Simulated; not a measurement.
# Calculations on BH2Cl3

### Relaxation

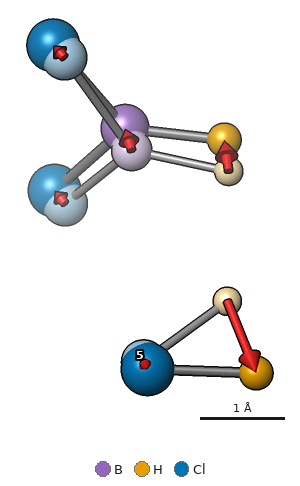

A relaxation of BH2Cl3. The starting structure is drawn faded, the final one solid; red arrows show the displacements, at their true length. The two geometries are superimposed by the best rigid fit.

Style: ball-and-stick. Shown from a free direction.

The run was meant to prepare an end point of a later path (reaction) calculation, from a guessed geometry; whether the relaxed structure still is that end point isn't judged here.

Computed with RKS PBE/6-31G*. (no spin polarisation; force threshold 0.03 eV/Å; at most 50 steps)

Describe the change and its energy.

Over 15 accepted moves (19 points after the start) the energy falls by 10.7 kJ/mol. Largest force component: 0.98 eV/Å at the start, 0.01 eV/Å at the end. The line search rejected the trial steps at points 7, 10, 14, 15 of the run, counted from 0. The forces were under the threshold at step 9 (counted from 0), but the run went on from there. The largest move after the best rigid fit is that of an H atom, 1.08 Å. Largest moves by element: H 1.08 Å, B 0.33 Å, Cl 0.22 Å. Some distances before and after: Cl–H 1.338 → 1.297 Å. Cost: 43 s on 1 thread of Arm Neoverse V1 (shared host), peak memory 0.11 GiB.

### Relaxation

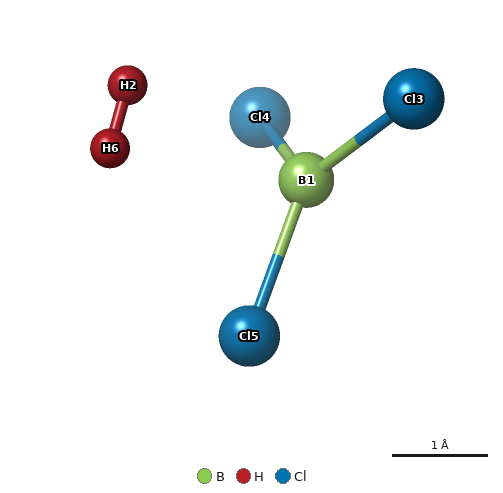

Starting structure of BH2Cl3. The picture is a ball-and-stick view, seen at a tilt.

The run was meant to prepare an end point of a later path (reaction) calculation, from a guessed geometry; whether the relaxed structure still is that end point isn't judged here.

Computed with RKS PBE/6-31G* in the program.

The input:
```yaml
crystal:
  periodic: [false, false, false]
  atoms:
    - { symbol: B, position_ang: [0.023476, -0.631151, -0.436275] }
    - { symbol: H, position_ang: [0.00703, 0.207809, 1.81155] }
    - { symbol: Cl, position_ang: [1.527318, 0.181209, -0.795088] }
    - { symbol: Cl, position_ang: [-1.511789, 0.123189, -0.79102] }
    - { symbol: Cl, position_ang: [0.056223, -2.329827, 0.218453] }
    - { symbol: H, position_ang: [0.026642, -0.474929, 2.012079] }
basis:
  gaussian: { orbitals: "6-31G*" }
hamiltonian:
  xc: pbe
relax:
  f_tol: 0.03
  max_steps: 50
output:
  orbitals: {}
```

Command:
```bash
dft run input.yaml --threads 1 --pin off --max-ram 2048MiB --backend cpu --events-out ev --progress --plain --runs-dir out
```

Predict the outcome.

The energy falls by 0.246 eV in 10 accepted moves (11 points after the start). Largest force component: 1.6 eV/Å at the start, 0.017 eV/Å at the end. The line search rejected the trial step at point 10 of the run, counted from 0. The forces were under the threshold at step 5 (counted from 0), but the run went on from there. The atom that moves furthest after the best rigid fit is H2 (0.74 Å). Largest moves by element: H 0.74 Å, Cl 0.51 Å, B 0.38 Å. Some distances before and after: B1–Cl5 1.821 → 1.755 Å, H2–H6 0.712 → 0.750 Å, B1–Cl3 1.746 → 1.754 Å. The run took 31 s on 1 thread of Arm Neoverse V1, with other jobs on the host, peak memory 0.11 GiB.

Final geometry:

```xyz
6

B     0.0258   -0.7855   -0.7824
H     0.0028    0.4781    2.4982
Cl    1.5289    0.0811   -1.0410
Cl   -1.5100    0.0232   -1.0366
Cl    0.0585   -2.4653   -0.2740
H     0.0230   -0.2553    2.6555
```

The end point in the same view:

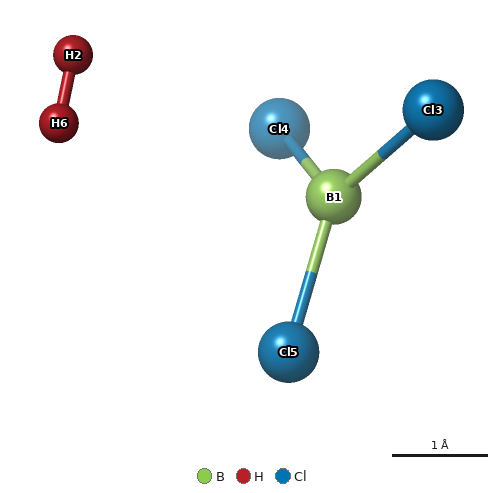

Limits of the set-up: the start holds two separate molecules, 2.4 Å apart at their closest, whose relative position is a soft coordinate and is computed without a dispersion correction.

### Path

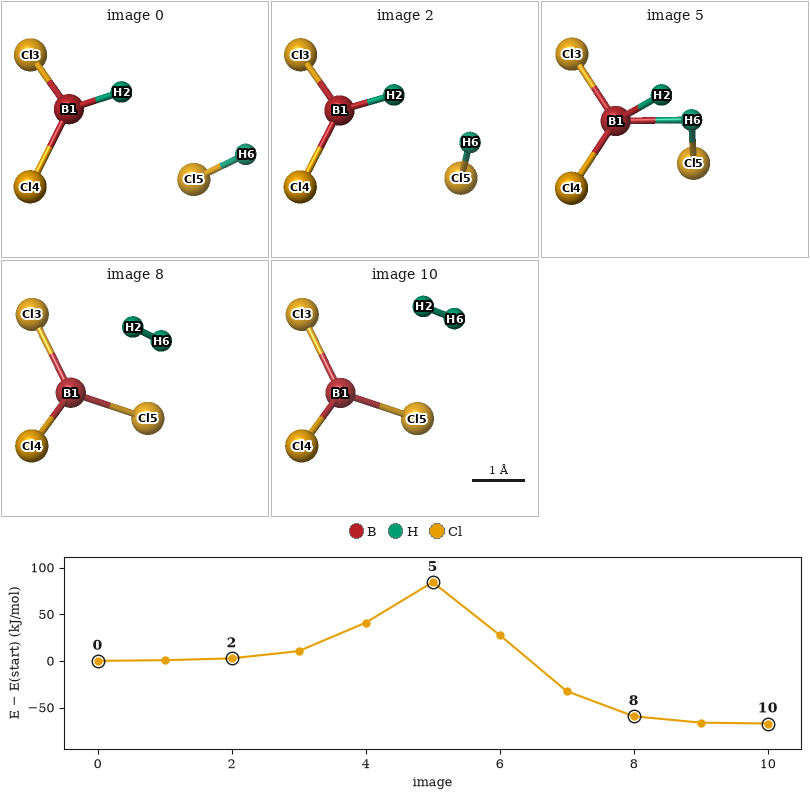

NEB run on BH2Cl3, made up at the start of BHCl₂ and HCl. Images are numbered from 0 (start) to 10 (end). The picture is a ball-and-stick view, seen from a free direction.

The calculation used RKS PBE/6-31G* in the program. Settings: 9 movable images; climbing image; force threshold 0.05 eV/Å; iteration limit 60; starting path through a guess of the saddle point.

Question: What happens along the path, and what is the barrier?

Answer: Breaking: B1–H2 (1.20 → 1.30 at the top → 3.52 Å), Cl5–H6 (1.30 → 1.56 at the top → 3.67 Å). Forming: B1–Cl5 (3.50 → 2.14 at the top → 1.76 Å), H2–H6 (3.36 → 1.07 at the top → 0.75 Å). Forward barrier 84.3 kJ/mol, backward barrier 151.4 kJ/mol, with image 5 at the top; the reaction energy is −67.1 kJ/mol. The band converged in 22 iterations, with a climbing image at the top.

Limits of the set-up: the start holds two separate molecules, 3.4 Å apart at their closest, whose relative position is a soft coordinate and is computed without a dispersion correction.
